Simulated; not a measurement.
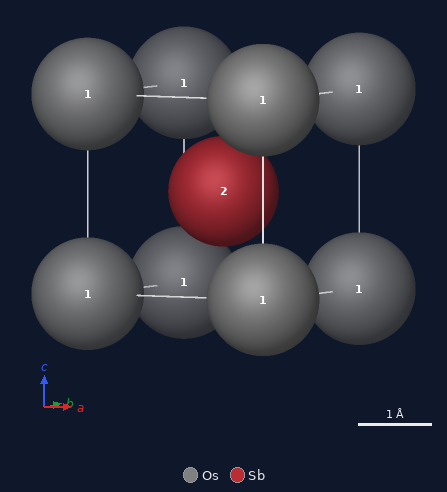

Fig. 1: The structure (spheres-only view of the cell of the calculation, seen at an oblique angle; atoms are numbered from 1 in the order of the input). An atom can appear more than once, as a periodic image.

## Single-point calculation of SbOs

System: SbOs (2 atoms in the cell).
Method: DFT, PBE, plane waves, PAW, no spin polarisation.

Figures and captions count atoms from 1; the log counts them from 0 in places.

Output
```
scf.n_extra_bands = 1 over 16 filled bands (N_el = 31.0): the run solves 17 bands
Engine: dft, aarch64-unknown-linux-gnu
Pseudopotentials: kind: paw
Pseudopotential: Os, paw, valence charge 16, recommended cutoff 420 eV (normal), Os.paw
Pseudopotential: Sb, paw, valence charge 15, recommended cutoff 420 eV (normal), Sb.paw
Functional definition: PBE
  parameter kappa = 0.804
  parameter beta = 0.06672455060314922
  exchange = pbe_x(kappa = kappa, mu = beta*pi^2/3)
  correlation = pbe_c(beta = beta)
Crystal: 2 atoms, lattice volume = 21.407 Å³
Basis set: ecut = 420 eV, 437 PW (Γ), exchange–correlation on 40×40×40 points (8 copies of the dense FFT grid, shifted against one another)
Bands: 17, of which v1, the nominal top of the filled ones, is band 16 counted from 1 (15 counted from 0)
Symmetry: 48 space group operations
Space group: Pm-3m (ITA 221), of the structure as read, at distance tolerance 2.8e-5 Å
k-points: 84 of 1728
Non-local potential: Os, projectors of the file, l = 0: 3, l = 1: 2, l = 2: 2, l = 3: 1
Non-local potential: Sb, projectors of the file, l = 0: 2, l = 1: 2, l = 2: 2, l = 3: 2
PAW form: soft (Blöchl's): semilocal exchange-correlation on the pseudo side does not see the compensation charge
PAW one-centre angular grid: Os, 590 points (default); XC on 64 Gauss nodes
PAW one-centre angular grid: Sb, 590 points (default); XC on 64 Gauss nodes
Initial density: superposition of atomic densities (neutral atoms: chi_scale 0, normalization atom), corrected by the library's trained network
Initial wavefunctions: pseudopotential atomic-orbital guess
Functional: x = pbe(κ = 0.804, μ = 0.2195149727645171), c = pbe(β = 0.06672455060314922)
SCF iter   1: F=—  HF=-17858.903259 eV  |F-HF|=—  |Δ(HF+E_count)|=         —  Δρ=2.39e-2  dr2=1.29e-1  ethr=1.77e-3  ⟨swp⟩=5.6  Hψ=6760  notcnv=0
preconditioner: auto → none  [metal: Δε(μ)=0.050 eV  Ē_g=20.632 eV  σ=0.050 eV  W_gap=0.24  n_scr=6 (ndim 8)  ℏωp=38.5 eV  f_vac=0.000  D(μ)=1.58/eV (n_scr^D=18)  sad-step TF]
SCF iter   2: F=—  HF=-17858.872004 eV  |F-HF|=—  |Δ(HF+E_count)|=   3.13e-2  Δρ=1.24e-2  dr2=2.63e-2  ethr=4.15e-4  ⟨swp⟩=1.9  Hψ=2199  notcnv=0
SCF iter   3: F=—  HF=-17858.864241 eV  |F-HF|=—  |Δ(HF+E_count)|=   7.76e-3  Δρ=1.65e-3  dr2=4.42e-4  ethr=8.49e-5  ⟨swp⟩=2.0  Hψ=2043  notcnv=0
SCF iter   4: F=—  HF=-17858.864177 eV  |F-HF|=—  |Δ(HF+E_count)|=   6.40e-5  Δρ=3.46e-4  dr2=2.51e-5  ethr=1.43e-6  ⟨swp⟩=2.0  Hψ=1980  notcnv=0
SCF iter   5: F=—  HF=-17858.864160 eV  |F-HF|=—  |Δ(HF+E_count)|=   1.68e-5  Δρ=4.44e-5  dr2=5.03e-7  ethr=8.10e-8  ⟨swp⟩=2.8  Hψ=2639  notcnv=0
SCF iter   6: F=-17858.864160 eV  HF=-17858.864160 eV  |F-HF|=3.04e-8  |Δ(HF+E_count)|=   1.46e-7  Δρ=1.34e-5  dr2=3.32e-8  ethr=3.23e-10  ⟨swp⟩=9.2  Hψ=10548  notcnv=0
SCF 1 converged in 6 iterations: F = -17858.864160 eV  dr2 = 3.32e-8
  greatest PAW one-centre occupation: 1.003 electrons in one spin orbital (limit 2), on the Os atom at site 0 (counted from 0), in its partial waves of l = 1
```

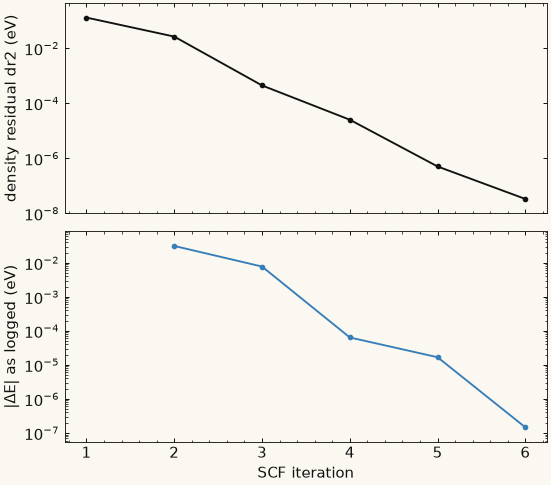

Fig. 2: Convergence of the self-consistent field: density residual dr2 and size of the energy change against the SCF iteration. The residual falls at every step.

```
SCF converged after 6 iterations
Free energy (F): -17858.864160 eV
Harris-Foulkes:  -17858.864160 eV  (|F-HF|=3.04e-8)
Internal energy: -17858.848485 eV  (E = F + TS)
E sigma→0 (E₀):  -17858.856322 eV
Entropy (-TS):   -0.015676 eV (-7.838 meV/atom)
Fermi energy:    36.064950 eV
--- Per-component energies (eV) ---
  E_band       = 235.152098
  E_kinetic    = 827.291261
  E_local      = -1162.657399  (includes V_loc(G=0)·N_el)
  E_nonlocal   = 375.298653
  E_hartree    = 660.948679
  E_xc         = -423.199148
  E_vxc        = -404.618293  (∫ρ·V_xc dr)
  E_paw        = -13599.607722  (= ΣΔE_a)
  E_vpaw       = -722.060987  (= ΣTr[D̂ρ^β])
  E_aug_tail   = -0.000061  (compensation charges beyond the density's cutoff)
  E_ewald      = -4536.922747
  E_smearing   = -0.015676  (= −TS)
  E_closure    = 0.000000  (closes the sum)
  Σ components = -17858.864160   (vs F -17858.864160, Δ=0.00e0)
--- Forces (eV/Å), atoms counted from 1 ---
  atom   1  Os    -0.00000000     0.00000000     0.00000000
  atom   2  Sb    -0.00000000     0.00000000    -0.00000000
  max |Σ_I F_I| component: 1.05e-29 eV/Å
--- Stress (GPa, compression-positive) ---
      321.171577       0.000000       0.000000
        0.000000     321.171577       0.000000
        0.000000       0.000000     321.171577
  P = ⅓ Tr σ = 321.1716 GPa (3211.716 kbar)
--- Band table (eV; the first three rows and the last of 84) ---
  k-point 0: bands = ["-51.4228", "-11.1416", "-11.1416", "-11.1416", "3.7665", "3.7665", "4.3244", "4.3244", "4.3244", "15.3105", "27.0757", "27.0757", "33.6103", "33.6103", "33.6103", "36.0598", "36.0598"]
  k-point 1: bands = ["-51.4207", "-11.1856", "-11.1400", "-11.1400", "3.7714", "3.8046", "4.3214", "4.3214", "4.3273", "15.5061", "27.0797", "27.0913", "32.7760", "32.7760", "33.5880", "35.5100", "37.0367"]
  k-point 2: bands = ["-51.4149", "-11.3047", "-11.1356", "-11.1356", "3.7847", "3.9089", "4.3134", "4.3134", "4.3354", "16.0788", "26.9258", "27.1352", "31.4851", "31.4851", "33.5273", "34.5219", "38.7624"]
  k-point 83: bands = ["-51.3359", "-11.6325", "-11.6325", "-11.6325", "4.1924", "4.1924", "4.1924", "4.6503", "4.6503", "23.4019", "23.4019", "23.4019", "29.2025", "36.4121", "36.4121", "37.6230", "37.6230"]
--- Löwdin populations: 2 sites ---
  site symbol       q [e]
     0     Os     16.3222
     1     Sb     14.3983
  spilling = 0.009017 (of n_electrons = 31.000000)
```

File populations.tsv
```
# site	symbol	l	j	q
# orbitals = lowdin
# n_electrons = 31.000000
# spilling = 0.009017
0	Os	0_5S	-	1.956476
0	Os	0_6S	-	0.570657
0	Os	1_5P	-	5.981452
0	Os	2_5D	-	7.813597
1	Sb	0_5S	-	1.282555
1	Sb	1_5P	-	3.128660
1	Sb	2_4D	-	9.987071
```

File rho_z.tsv
```
# z_ang	rho[e/angstrom^3]
# format = dft-planar-average/11
# lattice	2.776619726	0.000000000	0.000000000
# lattice	0.000000000	2.776619726	0.000000000
# lattice	0.000000000	0.000000000	2.776619726
# sites	2
# site	76	0.000000000	0.000000000	0.000000000
# site	51	1.388309863	1.388309863	1.388309863
0.000000	1.849921e0
0.138831	1.801307e0
0.277662	1.650286e0
0.416493	1.409202e0
0.555324	1.145677e0
0.694155	9.627343e-1
0.832986	9.538141e-1
0.971817	1.159928e0
1.110648	1.531968e0
1.249479	1.907560e0
1.388310	2.068055e0
1.527141	1.907560e0
1.665972	1.531968e0
1.804803	1.159928e0
1.943634	9.538141e-1
2.082465	9.627343e-1
2.221296	1.145677e0
2.360127	1.409202e0
2.498958	1.650286e0
2.637789	1.801307e0
```

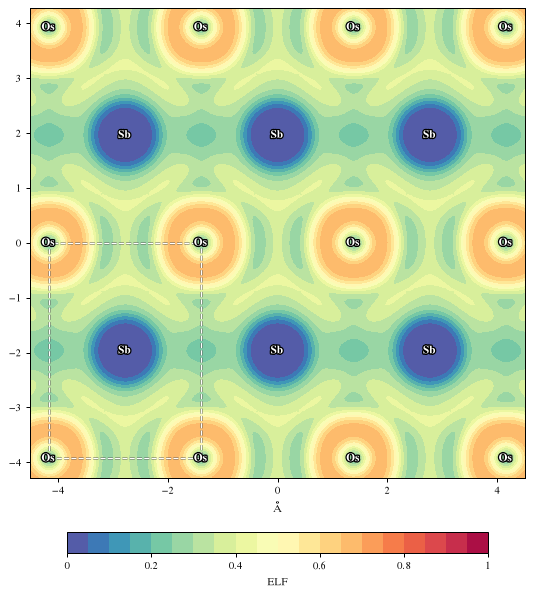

Fig. 3: ELF on the (11̄0) plane of the conventional cell. Atoms in the plane: Os and Sb. Sb–Os (2.40 Å): the ELF is about 0.40 at the midpoint, which marks metallic bonding. Sb–Sb (2.78 Å): the ELF is about 0.25 at the midpoint (no shared electron pair). The strong features right at Os lie inside the PAW spheres (semicore, d or f shells) and say nothing about bonding. The fields are those of the smooth PAW valence density.

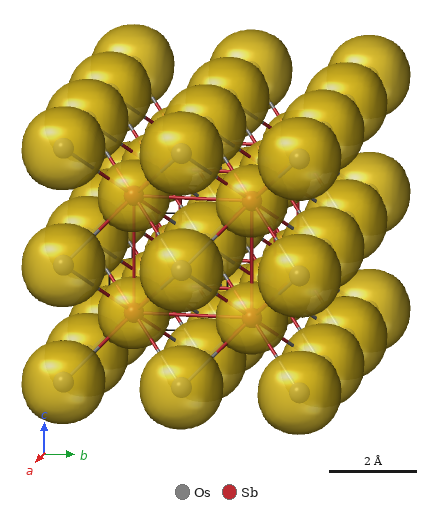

Fig. 4: Isosurface of the valence charge density (pseudo) at 1 e/Å³ (yellow), seen slightly off an axis. Sticks mark near contacts. The outline is the cell set on symmetry axes. At this value the density breaks into separate islands; it holds about 70 % of the electrons treated as valence (semicore included). It is pinched off along the Sb–Os (2.40 Å) and Sb–Sb (2.78 Å) contacts. On the grid the lowest density along these lines, outside the cores, is 0.73 e/Å³ (Sb–Os, 2.40 Å) and 0.39 e/Å³ (Sb–Sb, 2.78 Å).

The run was set up as follows.

Input
```yaml
crystal:
  lattice:
    - [2.7766197263, 0.0, 0.0]
    - [0.0, 2.7766197263, 0.0]
    - [0.0, 0.0, 2.7766197263]
  atoms:
    - { symbol: Os, position: [0.0, 0.0, 0.0] }
    - { symbol: Sb, position: [0.5, 0.5, 0.5] }
kpoints:
  mp_grid: { grid: [12, 12, 12] }
scf:
  occupations: { method: fermi_dirac, width: 0.05 }
  n_extra_bands: 1
hamiltonian:
  xc: pbe
  pseudopotentials: { kind: paw }
output:
  forces: true
  stress: true
  eigenvalues: true
  populations: true
  write_density: true
  write_potential: true
  elf: true
  volumetric_format: npy
```

Run as:
```bash
dft run input.yaml --threads 1 --pin off --max-ram 2048MiB --backend cpu --events-out ev --progress --plain --runs-dir out
```

Key numbers

| quantity | value |
| --- | --- |
| outcome | converged |
| space group (tolerance 0.01 Å) | Pm-3m (221) |
| electrons treated | 31 |
| free energy | −17858.8642 eV |
| Fermi energy | 36.065 eV |
| pressure | 321.17 GPa |
| largest force (length of the vector) | under 0.001 eV/Å |
| hardware | 1 thread of Arm Neoverse V2, 112 GiB of memory available, shared host |
| wall time | 2.4 s |
| peak memory | 0.31 GiB |

Remarks

Settings chosen away from the usual ones: scf.n_extra_bands = 1. Spin–orbit coupling is left out, which matters for Os. The cell is under a pressure of 321 GPa at this level, so it is not at its equilibrium volume.
